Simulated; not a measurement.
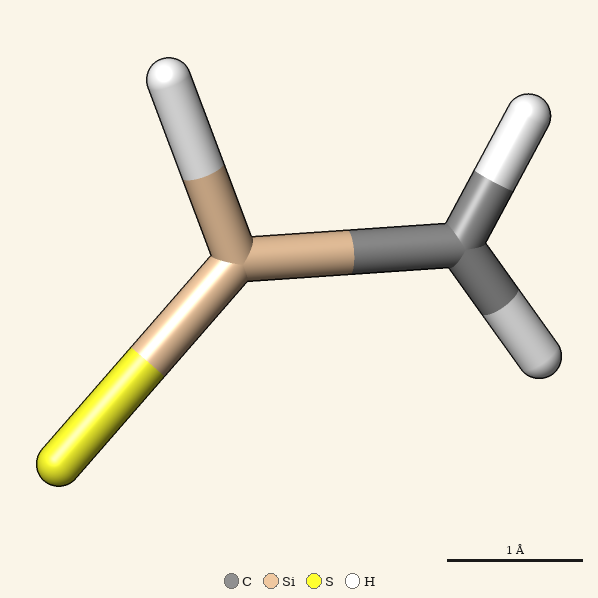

Source: calculation with the program.

A stick model of a molecule.

The species has charge −1 and is a spin singlet.

Q: What is the molecular formula?

A: CH3SSi(-), 6 atoms: 1 carbon, 3 hydrogen, 1 sulfur and 1 silicon.

Q: How many atoms are distinct by symmetry?

A: 6: 1 C, 1 Si, 1 S, 1 H, 1 H, 1 H.

Q: Write the SMILES.

A: C=[SiH][S-]

Q: What is the point group of this geometry?

A: Cs.

Q: Name functional groups in it.

A: Among them: Si–H bond.

The PBE0-D4/def2-TZVPD relaxation behind this (6 atoms in its input) took 18 s (wall time) on 2 threads of Arm Neoverse V2. The host was shared, and the program was a development build.
